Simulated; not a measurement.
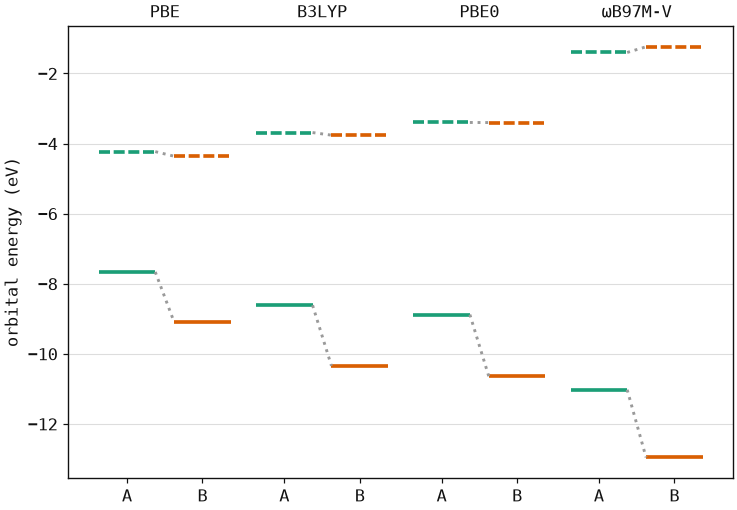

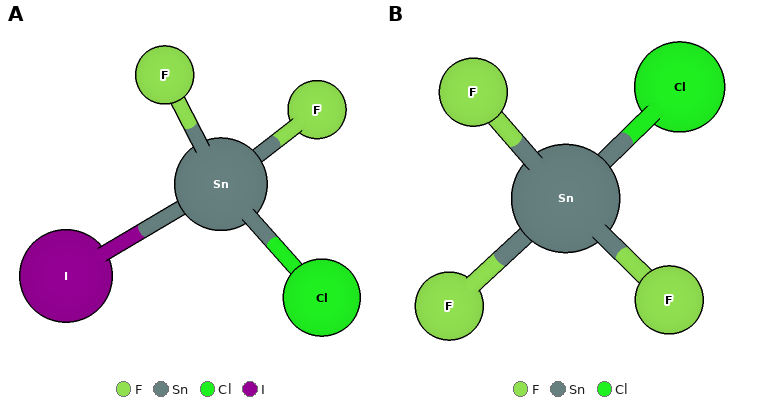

One change: A, SnIClF₂ (SMILES [F][Sn]([F])([Cl])[I]), becomes B, SnClF₃ (SMILES [F][Sn]([F])([F])[Cl]). I on Sn is replaced by F. HOMO (solid) and LUMO (dashed) computed in def2-TZVPP at PBE0-D4/def2-TZVP geometries, both minima by their frequencies, gas phase.

What does the change do to HOMO and LUMO?

PBE: the HOMO falls by 1.43 eV, the LUMO falls by 0.13 eV, and the separation goes from 3.43 to 4.73 eV. B3LYP: the HOMO falls by 1.73 eV, the LUMO falls by 0.07 eV, and the separation goes from 4.93 to 6.58 eV. PBE0: the HOMO falls by 1.76 eV, the LUMO hardly moves, and the separation goes from 5.48 to 7.24 eV. ωB97M-V: the HOMO falls by 1.93 eV, the LUMO rises by 0.16 eV, and the separation goes from 9.62 to 11.72 eV.

Do the functionals agree on the effect?

Not on every direction; the HOMO shift lies between −1.93 and −1.43 eV and the LUMO shift between −0.13 and 0.16 eV, while the separations themselves differ by up to 7.0 eV between functionals.

Note: core potentials past krypton; spin-orbit coupling is left out, and with Sn and I it can shift these values.
